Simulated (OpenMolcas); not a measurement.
# [NO2]+ (SMILES O=[N+]=O): a chain of runs

Wanted: a single-point energy (UHF/STO-3G), then a single-point energy (CASSCF(4,4)/STO-3G), then a single-point energy (CASPT2(4,4)/STO-3G), then the energy (SC-NEVPT2(4,4)/STO-3G), then a single-point energy (MRCI(4,4)/STO-3G) of [NO2]+. 

Program for the calculation: OpenMolcas 26.06.

3 further runs of the same task are left out: 1 for a known fault of the program, 2 set aside as unsound or not needed.

### Step 1. Starting point

The species is [NO2]+ (3 atoms), meant as a singlet with charge +1. SMILES: `O=[N+]=O`. One bond was lengthened or shortened from a relaxed shape.

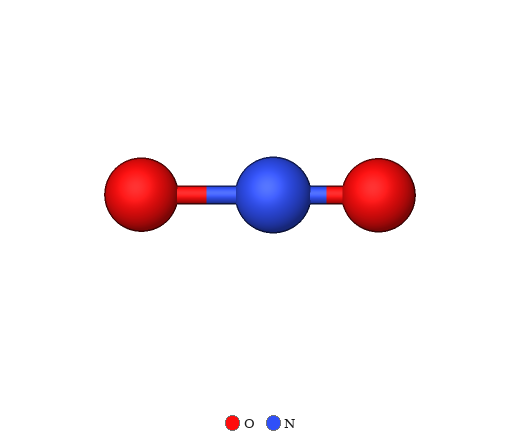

Viewed from a chosen angle; oxygen red, nitrogen blue.

### Step 2. A single-point energy at UHF/STO-3G (run 1)

File step1.input:

```
>>> EXPORT MOLCAS_PRINT=2
&GATEWAY
BasLib = $CurrDir
Coord
3
angstrom
O       -0.716226       1.158763      -0.261973
N       -0.143256       0.231733      -0.052393
O        0.572990      -0.927010       0.209580
Basis = STO-3G
Group = NoSym
&SEWARD
&SCF
UHF
Charge = 1
Scramble = 0.25
PrOrbitals = 1 1
```

The basis set STO-3G is read from a file made from the Basis Set Exchange's data (not shown).

The run is started by

```bash
$ export MOLCAS_MEM=1860
$ pymolcas step1.input > step1.log
```

The program printed:

```text
--- Start Module: gateway ---
[...]
--- Stop Module: gateway /rc=_RC_ALL_IS_WELL_ ---
--- Start Module: seward ---
[...]
      Basis functions           15
--- Stop Module: seward /rc=_RC_ALL_IS_WELL_ ---
--- Start Module: scf ---
[...]
       Convergence after  44 Iterations
[...]
::    Total SCF energy                               -200.9585324644
[...]
      Total spin, S                                     0.5515460430
[...]
      Total electronic charge=   22.000000
      Total            charge=    1.000000
[...]
      Dipole Moment (debye):
      Origin of the operator (angstrom)=   -0.0934    0.1512   -0.0342
                   X=  2.2322E-01               Y= -3.6117E-01               Z=  8.1646E-02           Total=  4.3236E-01
      Center of Charge (angstrom)
[...]
--- Stop Module: scf /rc=_RC_ALL_IS_WELL_ ---
[...]
```

Wall time 2.4 s (1 thread of Arm Neoverse V1, shared host); peak memory 0.37 GiB.

### Step 3. The energy at CASSCF(4,4)/STO-3G (run 2)

File step2.inp:

```
>>> EXPORT MOLCAS_PRINT=2

&GATEWAY
 BasLib=$CurrDir
 Coord
 3
 angstrom
 O       -0.716226       1.158763      -0.261973
 N       -0.143256       0.231733      -0.052393
 O        0.572990      -0.927010       0.209580
 Basis=STO-3G
 Group=NoSym

&SEWARD

&RASSCF
 FileOrb=$CurrDir/step1.UnaOrb
 Spin=1
 Nactel=4 0 0
 Inactive=9
 Ras2=4
 OrbListing=Nothing
 OrbAppear=Compact
```

The basis set STO-3G is read from a file made from the Basis Set Exchange's data (not shown).

The run is started by

```bash
$ export MOLCAS_MEM=1860
$ pymolcas step2.inp > step2.log
```

The program printed:

```text
--- Start Module: gateway ---
[...]
--- Stop Module: gateway /rc=_RC_ALL_IS_WELL_ ---
--- Start Module: seward ---
[...]
      Basis functions           15
--- Stop Module: seward /rc=_RC_ALL_IS_WELL_ ---
--- Start Module: rasscf ---
[...]
      Number of active orbitals                  4
[...]
      Spin quantum number                      0.0
[...]
      Active orbitals                            4
[...]
      Number of CSFs                            20
[...]
      Number of root(s) required                 1
[...]
      Convergence after 19 iterations
[...]
      printout of CI-coefficients larger than  0.05 for root  1
      energy=    -201.031287
      conf/sym  1111     Coeff  Weight
             1  2200  -0.90068 0.81122
             6  2020   0.37295 0.13909
            14  0202   0.20038 0.04015
            20  0022  -0.08722 0.00761
      Natural orbitals and occupation numbers for root  1
      sym 1:   1.902542   1.704657   0.295344   0.097457
      ************************************************************************************************************************
      *                                                    Final results                                                     *
[...]
::    RASSCF root number  1 Total energy:   -201.03128675
[...]
      Total electronic charge=   22.000000
      Total            charge=    1.000000
[...]
      Dipole Moment (debye):
      Origin of the operator (angstrom)=   -0.0934    0.1512   -0.0342
                   X=  8.7260E-02               Y= -1.4119E-01               Z=  3.1914E-02           Total=  1.6902E-01
      Center of Charge (angstrom)
[...]
--- Stop Module: rasscf /rc=_RC_ALL_IS_WELL_ ---
[...]
```

Run time: 1.9 s. Hardware: 1 thread of Arm Neoverse V1, shared host; peak memory 0.37 GiB.

### Step 4. A single-point energy at CASPT2(4,4)/STO-3G (run 3)

File step3.inp:

```
* NO2 CASPT2

&GATEWAY
  BasLib=$CurrDir
  Coord
  3
  angstrom
  O       -0.716226       1.158763      -0.261973
  N       -0.143256       0.231733      -0.052393
  O        0.572990      -0.927010       0.209580
  Basis=STO-3G
  Group=NoSym

&SEWARD

&RASSCF
  FileOrb=$CurrDir/step2.RasOrb
  Spin=1
  Nactel=4 0 0
  Inactive=9
  Ras2=4
  OrbListing=Nothing
  OrbAppear=Compact

&CASPT2
  Imaginary=0.1
  Frozen=3
```

The basis set STO-3G is read from a file made from the Basis Set Exchange's data (not shown).

The run is started by

```bash
$ export MOLCAS_MEM=1860
$ pymolcas step3.inp > step3.log
```

The program printed:

```text
--- Start Module: gateway ---
[...]
--- Stop Module: gateway /rc=_RC_ALL_IS_WELL_ ---
[...]
      Basis functions           15
[...]
--- Start Module: rasscf ---
[...]
      Number of active orbitals                  4
[...]
      Spin quantum number                      0.0
[...]
      Active orbitals                            4
[...]
      Number of CSFs                            20
[...]
      Number of root(s) required                 1
[...]
      Convergence after  4 iterations
[...]
      printout of CI-coefficients larger than  0.05 for root  1
      energy=    -201.031287
      conf/sym  1111     Coeff  Weight
             1  2200  -0.90068 0.81123
             6  2020   0.37295 0.13909
            14  0202   0.20038 0.04015
            20  0022  -0.08722 0.00761
      Natural orbitals and occupation numbers for root  1
      sym 1:   1.902541   1.704661   0.295340   0.097458
      ************************************************************************************************************************
      *                                                    Final results                                                     *
[...]
::    RASSCF root number  1 Total energy:   -201.03128675
[...]
      Total electronic charge=   22.000000
      Total            charge=    1.000000
[...]
      Dipole Moment (debye):
      Origin of the operator (angstrom)=   -0.0934    0.1512   -0.0342
                   X=  8.7289E-02               Y= -1.4124E-01               Z=  3.1924E-02           Total=  1.6908E-01
      Center of Charge (angstrom)
[...]
--- Stop Module: rasscf /rc=_RC_ALL_IS_WELL_ ---
--- Start Module: caspt2 ---
[...]
      E2 (Variational):          -0.1356150721
      Total energy:            -201.1669018191
[...]
      Reference weight:           0.93422
[...]
::    CASPT2 Root  1     Total energy:   -201.16690182
[...]
```

Wall time 1.7 s (1 thread of Arm Neoverse V1, shared host); peak memory 0.37 GiB.

### Step 5. The energy at SC-NEVPT2(4,4)/STO-3G (run 4)

File step4.inp:

```
&GATEWAY
 BasLib=$CurrDir
 Coord
 3
 angstrom
 O       -0.716226       1.158763      -0.261973
 N       -0.143256       0.231733      -0.052393
 O        0.572990      -0.927010       0.209580
 Basis=STO-3G
 Group=NoSym

&SEWARD

&RASSCF
 FileOrb=$CurrDir/step2.RasOrb
 Spin=1
 Nactel=4 0 0
 Inactive=9
 Ras2=4
 OrbListing=Nothing
 OrbAppear=Compact

&CASPT2
 SC-NEVPT2
 Frozen=3
```

The basis set STO-3G is read from a file made from the Basis Set Exchange's data (not shown).

The run is started by

```bash
$ export MOLCAS_MEM=1860
$ pymolcas step4.inp > step4.log
```

The program printed:

```text
--- Start Module: gateway ---
[...]
--- Stop Module: gateway /rc=_RC_ALL_IS_WELL_ ---
[...]
      Basis functions           15
[...]
--- Start Module: rasscf ---
[...]
      Number of active orbitals                  4
[...]
      Spin quantum number                      0.0
[...]
      Active orbitals                            4
[...]
      Number of CSFs                            20
[...]
      Number of root(s) required                 1
[...]
      Convergence after  4 iterations
[...]
      printout of CI-coefficients larger than  0.05 for root  1
      energy=    -201.031287
      conf/sym  1111     Coeff  Weight
             1  2200  -0.90068 0.81123
             6  2020   0.37295 0.13909
            14  0202   0.20038 0.04015
            20  0022  -0.08722 0.00761
      Natural orbitals and occupation numbers for root  1
      sym 1:   1.902541   1.704661   0.295340   0.097458
      ************************************************************************************************************************
      *                                                    Final results                                                     *
[...]
::    RASSCF root number  1 Total energy:   -201.03128675
[...]
      Total electronic charge=   22.000000
      Total            charge=    1.000000
[...]
      Dipole Moment (debye):
      Origin of the operator (angstrom)=   -0.0934    0.1512   -0.0342
                   X=  8.7289E-02               Y= -1.4124E-01               Z=  3.1924E-02           Total=  1.6908E-01
      Center of Charge (angstrom)
[...]
--- Stop Module: rasscf /rc=_RC_ALL_IS_WELL_ ---
[...]
      E2 (Variational):          -0.1322238504
[...]
      E2 (Variational):          -0.1312561949
      Total energy:            -201.1625429420
[...]
      Reference weight:           0.93942
[...]
::    SC-NEVPT2 Root  1     Total energy:   -201.16254294
[...]
```

It took 1.7 s on 1 thread of Arm Neoverse V1, shared host; peak memory 0.37 GiB.

### Step 6. A single-point energy at MRCI(4,4)/STO-3G (run 5)

File step5.input:

```
* NO2 MRCI

&GATEWAY
  BasLib=$CurrDir
  Coord
  3
  angstrom
  O       -0.716226       1.158763      -0.261973
  N       -0.143256       0.231733      -0.052393
  O        0.572990      -0.927010       0.209580
  Basis=STO-3G
  Group=NoSym

&SEWARD

&RASSCF
  FileOrb=$CurrDir/step2.RasOrb
  Spin=1
  Nactel=4 0 0
  Inactive=9
  Ras2=4
  OrbListing=Nothing
  OrbAppear=Compact

&MOTRA
  LumOrb
  Frozen=3

&GUGA
  Electrons=16
  Spin=1
  Inactive=6
  Active=4
  CIAll=1

&MRCI
  SDCI
```

The basis set STO-3G is read from a file made from the Basis Set Exchange's data (not shown).

The run is started by

```bash
$ export MOLCAS_MEM=1860
$ pymolcas step5.input > step5.log
```

The program printed:

```text
--- Start Module: gateway ---
[...]
      Basis functions           15
[...]
      Number of active orbitals                  4
[...]
      Spin quantum number                      0.0
[...]
      Active orbitals                            4
[...]
      Number of CSFs                            20
[...]
      Number of root(s) required                 1
[...]
      Convergence after  4 iterations
[...]
      printout of CI-coefficients larger than  0.05 for root  1
      energy=    -201.031287
      conf/sym  1111     Coeff  Weight
             1  2200  -0.90068 0.81123
             6  2020   0.37295 0.13909
            14  0202   0.20038 0.04015
            20  0022  -0.08722 0.00761
      Natural orbitals and occupation numbers for root  1
      sym 1:   1.902541   1.704661   0.295340   0.097458
      ************************************************************************************************************************
      *                                                    Final results                                                     *
[...]
::    RASSCF root number  1 Total energy:   -201.03128675
[...]
      Dipole Moment (debye):
      Origin of the operator (angstrom)=   -0.0934    0.1512   -0.0342
                   X=  8.7289E-02               Y= -1.4124E-01               Z=  3.1924E-02           Total=  1.6908E-01
      Center of Charge (angstrom)
[...]
--- Start Module: guga ---
[...]
       (But an ACPF correction will be computed)
       USE THE DEFAULT ACPF G-VALUE GFAC=  0.12500000000000000
[...]
                      CI ENERGY:  -201.20230447
[...]
                ACPF CORRECTION:    -0.02933462
[...]
      Total electronic charge=   22.000000
      Total            charge=    1.000000
[...]
     ACPF CORRECTION:     -0.02933462
[...]
  CI State   1     Total energy:   -201.20230447     QDav:     -0.03436742     QACPF:     -0.02933462
[...]
```

It took 3 s on 1 thread of Arm Neoverse V1, shared host; peak memory 0.37 GiB.

### Step 7. What came out

```
                                  quantity          value
           run 1, UHF/STO-3G: total energy  -200.95853 Eh
            run 1, UHF/STO-3G: HOMO energy      -21.54 eV
            run 1, UHF/STO-3G: LUMO energy       -5.93 eV
          run 1, UHF/STO-3G: HOMO–LUMO gap       15.61 eV
                   run 1, UHF/STO-3G: ⟨S²⟩          0.856
   run 2, CASSCF(4,4)/STO-3G: total energy  -201.03129 Eh
   run 3, CASPT2(4,4)/STO-3G: total energy  -201.16690 Eh
run 4, SC-NEVPT2(4,4)/STO-3G: total energy  -201.16254 Eh
     run 5, MRCI(4,4)/STO-3G: total energy  -201.20230 Eh
```

What this shows: ⟨S²⟩ (run 1, UHF/STO-3G) is 0.86 where a pure singlet has 0.00: the reference is spin-contaminated. Mulliken charges (run 1, UHF/STO-3G) run from +0.28 on O1 to +0.39 on O3; they depend strongly on the basis.
